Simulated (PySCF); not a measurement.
# C2H6Cd (CdMe2): what the fields show

Input file:

```
{"job": {"xc": "PBE0", "basis": "x2c-SVPall-2c", "rel": "so", "kind": "hnmr"}, "charge": 0, "multiplicity": 1}
Cd     0.005436     0.004191     0.000041
C     -0.004020    -0.013314     2.114801
H     -0.440674     0.914663     2.515913
H      1.017371    -0.107932     2.515385
H     -0.596958    -0.858923     2.497263
C      0.005540     0.014493    -2.114766
H     -1.023473     0.016589    -2.507267
H      0.517391    -0.875331    -2.513499
H      0.519389     0.905574    -2.507861
```

Run with:

```sh
OMP_NUM_THREADS=1 python heavy_run.py task.json out
```

Geometry: PBE0-D3(BJ)/def2-SVP.

Computed with PBE0/x2c-SVPall-2c, SCF density, gas phase, X2C (PySCF 2.14.0).

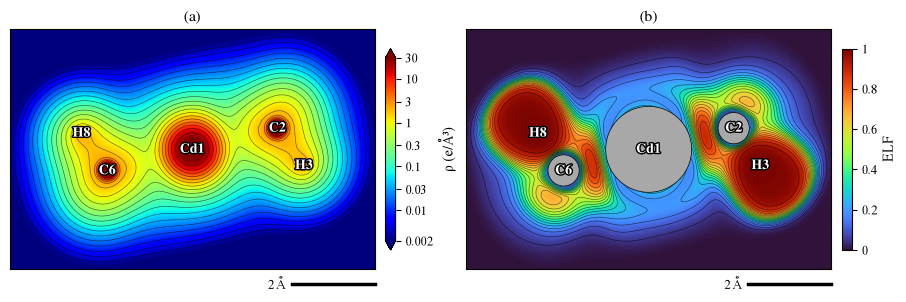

Figure 1. (a) electron density; (b) ELF on the plane of atoms Cd1, C2 and H3. Grey discs cover the atomic cores in the ELF map.

Question: Describe what can be read from this map.

Answer: Atoms in the plane: Cd, C and H.
C–Cd (2.11 Å): the density is about 0.72 e/Å³ at the midpoint; the ELF peaks at about 0.85 in the valence shell of C, 0.6 Å from its nucleus, and is about 0.30 at the midpoint.
C–H (1.10 Å): ρ at the midpoint is about 1.8 e/Å³; the ELF climbs to about 1 towards the hydrogen, as it does in any bond to H: a covalent bond by its length.

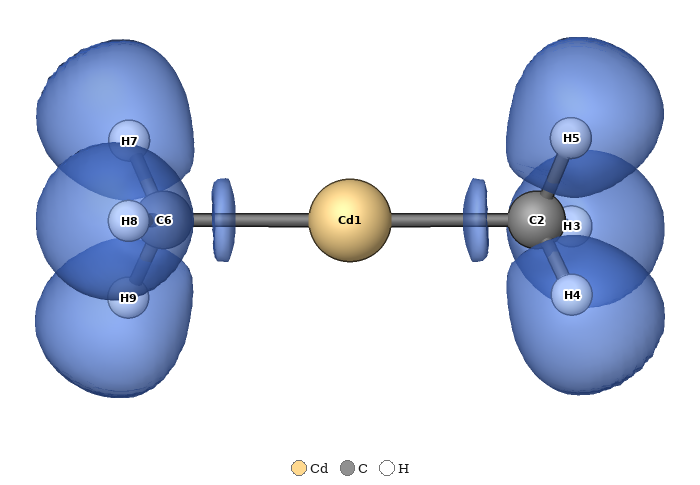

Figure 2. Isosurface of the ELF at 0.8 (blue), seen from one side. Only the valence region is drawn (cores and ρ < 0.01 e/Å³ removed).

Question: Identify the bonds, lone pairs and shells in this picture.

Answer: The surface consists of six regions around hydrogen nuclei and two lobes of the valence shell of C pointing towards Cd (polar bonds).

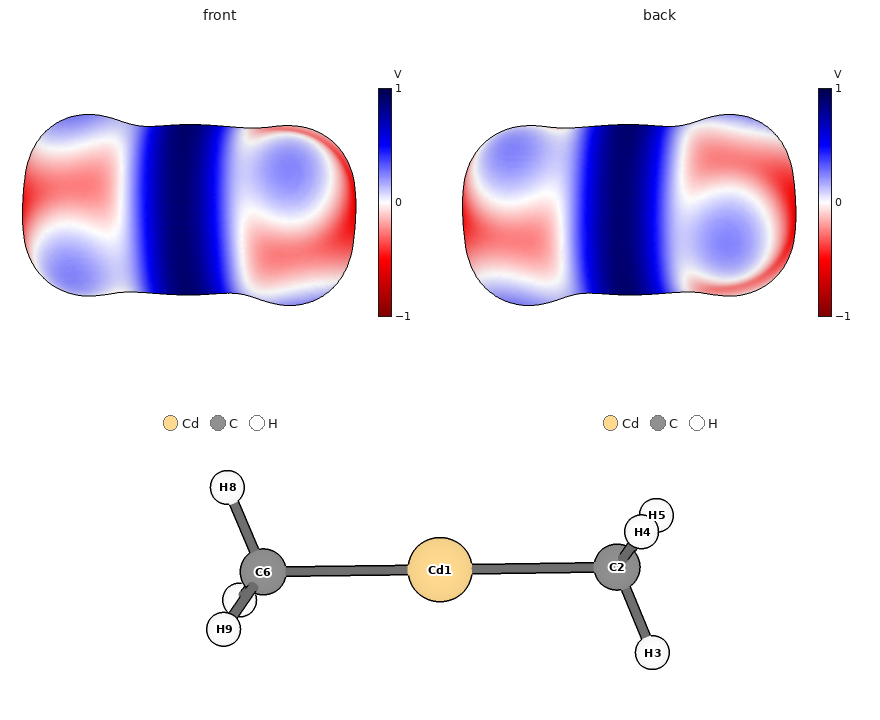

Figure 3. The electrostatic potential painted on the density surface at 0.001 e/bohr³, seen from the front and from behind; red is negative and blue positive. The bare structure is drawn below in the same view.

Question: Which sites attract a positive test charge, and which a negative one?

Answer: A positive charge is drawn to the negative regions and a negative charge to the positive ones. The most negative region (about −0.5 V) lies over C2 and C6, the most positive (about +0.9 V) over Cd1.

The PBE0/x2c-SVPall-2c NMR shielding run behind this (9 atoms in its input) needed 45 s on one thread of Arm Neoverse V1, with a peak memory of 0.97 GiB. The host was shared with other jobs, which can slow a run.
